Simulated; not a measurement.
# DyAgB₄F₁₆: geometry relaxation (part 1 of 5)

DyAgB₄F₁₆ (C222, 22 atoms in the cell), computed with DFT PBE+U, scalar-relativistic, plane waves, PAW, Ueff = 6 eV on Dy f.

The structure was built on a prototype by a generator; it need not be a known phase. The run did not end well. It belongs to a series of runs on one base structure; here: volume 19.623 Å³/atom.

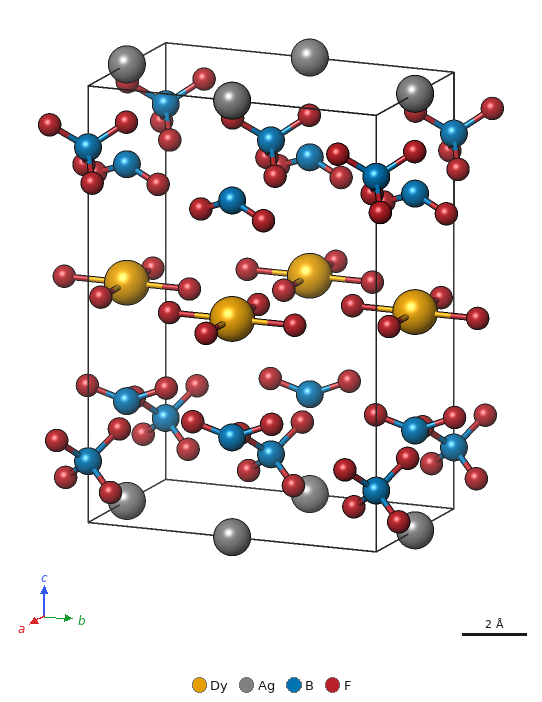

Figure 1. The structure as given in the input (ball-and-stick view of the cell 2 times as large as that of the calculation, set on its symmetry axes, seen slightly off an axis).

### The input
```yaml
crystal:
  lattice:
    - [5.6767957196, -1.294236055, 0.0]
    - [-1.294236055, 5.6767957196, 0.0]
    - [0.0, 0.0, 14.1305378929]
  atoms:
    - { symbol: Dy, position: [0.5, 0.5, 0.5], spin: 5.42 }
    - { symbol: Ag, position: [0.5, 0.5, 0.0] }
    - { symbol: B, position: [0.5, 0.5, 0.2286511604] }
    - { symbol: B, position: [0.5, 0.5, 0.7713488396] }
    - { symbol: B, position: [0.0, 0.0, 0.8595307627] }
    - { symbol: B, position: [0.0, 0.0, 0.1404692373] }
    - { symbol: F, position: [0.1140751176, 0.2370660878, 0.7989023627] }
    - { symbol: F, position: [0.8859248824, 0.7629339122, 0.7989023627] }
    - { symbol: F, position: [0.3248358894, 0.5702374219, 0.2615255101] }
    - { symbol: F, position: [0.6751641106, 0.4297625781, 0.2615255101] }
    - { symbol: F, position: [0.4297625781, 0.6751641106, 0.7384744899] }
    - { symbol: F, position: [0.5702374219, 0.3248358894, 0.7384744899] }
    - { symbol: F, position: [0.2370660878, 0.1140751176, 0.2010976373] }
    - { symbol: F, position: [0.7629339122, 0.8859248824, 0.2010976373] }
    - { symbol: F, position: [0.8353394016, 0.8353394016, 0.5] }
    - { symbol: F, position: [0.1646605984, 0.1646605984, 0.5] }
    - { symbol: F, position: [0.716983374, 0.283016626, 0.5] }
    - { symbol: F, position: [0.283016626, 0.716983374, 0.5] }
    - { symbol: F, position: [0.7916105829, 0.0026514361, 0.9139296623] }
    - { symbol: F, position: [0.2083894171, -0.0026514361, 0.9139296623] }
    - { symbol: F, position: [-0.0026514361, 0.2083894171, 0.0860703377] }
    - { symbol: F, position: [0.0026514361, 0.7916105829, 0.0860703377] }
basis:
  ecutwfc: 420
  ecutrho_ratio: 4
kpoints:
  mp_grid: { grid: [4, 4, 2] }
hamiltonian:
  xc: pbe
  hubbard:
    sites:
      - { species: Dy, l: f, u_eff: 6.0, starting_ns: start.occupation_matrices }
    ns_hold: { iters: 6 }
scf:
  occupations: { method: gaussian, width: 0.05 }
  lower_state_search: light
output:
  forces: true
  stress: true
  eigenvalues: true
  populations: true
magnetization:
  spin_polarized: true
relax:
  f_tol: 0.02
  max_steps: 40
  cell: { stress_tol: 0.2, fix: [volume] }
```

Run on 8 threads of Intel Xeon (Sapphire Rapids), 192 GiB of memory available, shared host.

Command:
```bash
dft run input.yaml --threads 8 --pin off --max-ram 14336MiB --backend cpu --events-out ev --progress --plain --runs-dir out
```

### The program's output
```
Dy: projections on atomic orbitals take those of the free atom [Kr 4d10] 4f10 5s2 5p6 5d0 6s2, of charge +0.00 (hamiltonian.pseudopotentials.projection_atoms); the dataset's partial waves leave at most 3.1e-4 of an orbital's norm unspanned inside its sphere
Ag: projections on atomic orbitals take those of the free atom [Ar 3d10] 4s2 4p6 4d10 5s1, of charge +0.00 (hamiltonian.pseudopotentials.projection_atoms); the dataset's partial waves leave at most 1.2e-5 of an orbital's norm unspanned inside its sphere
B: projections on atomic orbitals take those of the free atom [He] 2s2 2p1, of charge +0.00 (hamiltonian.pseudopotentials.projection_atoms); the dataset's partial waves leave at most 3.0e-9 of an orbital's norm unspanned inside its sphere
F: projections on atomic orbitals take those of the free atom [He] 2s2 2p5, of charge +0.00 (hamiltonian.pseudopotentials.projection_atoms); the dataset's partial waves leave at most 1.6e-8 of an orbital's norm unspanned inside its sphere
hamiltonian.hubbard.sites[].starting_ns: atoms 0 take their starting occupation matrices from start.occupation_matrices, whose run converged (SHA-256 )
Engine: dft, x86_64-unknown-linux-gnu
Pseudopotentials: kind: paw
Pseudopotential: Dy, paw, valence charge 20, recommended cutoff 420 eV (normal), Dy.paw
Pseudopotential: Ag, paw, valence charge 19, recommended cutoff 420 eV (normal), Ag.paw
Pseudopotential: B, paw, valence charge 3, recommended cutoff 420 eV (normal), B.paw
Pseudopotential: F, paw, valence charge 7, recommended cutoff 420 eV (normal), F.paw
Functional definition: PBE
  parameter kappa = 0.804
  parameter beta = 0.06672455060314922
  exchange = pbe_x(kappa = kappa, mu = beta*pi^2/3)
  correlation = pbe_c(beta = beta)
Crystal: 22 atoms, lattice volume = 431.702 Å³
Basis set: ecut = 420 eV, 8485 PW (Γ), exchange–correlation on 80×80×192 points (8 copies of the dense FFT grid, shifted against one another)
Bands: 107, of which v1, the nominal top of the filled ones, is band 82 counted from 1 (81 counted from 0)
Symmetry: 4 space group operations
Space group: C222 (ITA 21), of the structure as read, at distance tolerance 7.6e-5 Å
Magnetic group: BNS 21.38 (UNI 136), of the structure as read, at distance tolerance 7.6e-5 Å
k-points: 14 of 32
Non-local potential: Dy, projectors of the file, l = 0: 3, l = 1: 2, l = 2: 2, l = 3: 3
Non-local potential: Ag, projectors of the file, l = 0: 3, l = 1: 2, l = 2: 2, l = 3: 1
Non-local potential: B, projectors of the file, l = 0: 2, l = 1: 2, l = 2: 1
Non-local potential: F, projectors of the file, l = 0: 2, l = 1: 2, l = 2: 1
PAW form: soft (Blöchl's): semilocal exchange-correlation on the pseudo side does not see the compensation charge
PAW one-centre angular grid: Dy, 590 points (default); XC on 64 Gauss nodes
PAW one-centre angular grid: Ag, 590 points (default); XC on 64 Gauss nodes
PAW one-centre angular grid: B, 110 points (default); XC on 64 Gauss nodes
PAW one-centre angular grid: F, 110 points (default); XC on 64 Gauss nodes
Initial density: superposition of atomic densities (chi_scale 0.1, normalization cell, long waves kept (reshape's long-wave potential 0.50 eV rms))
Starting moments: Σ|m| = 5.42 μB on 1 of 22 sites
Initial wavefunctions: pseudopotential atomic-orbital guess
Functional: x = pbe(κ = 0.804, μ = 0.2195149727645171), c = pbe(β = 0.06672455060314922)
```

Timing: the PBE+U fixed-volume relaxation behind this (22 atoms in its input) was stopped at its time limit after 4.2 min of wall time on 8 threads of Intel Xeon Platinum 8488C (Sapphire Rapids). The machine was shared, and the program was a development build.
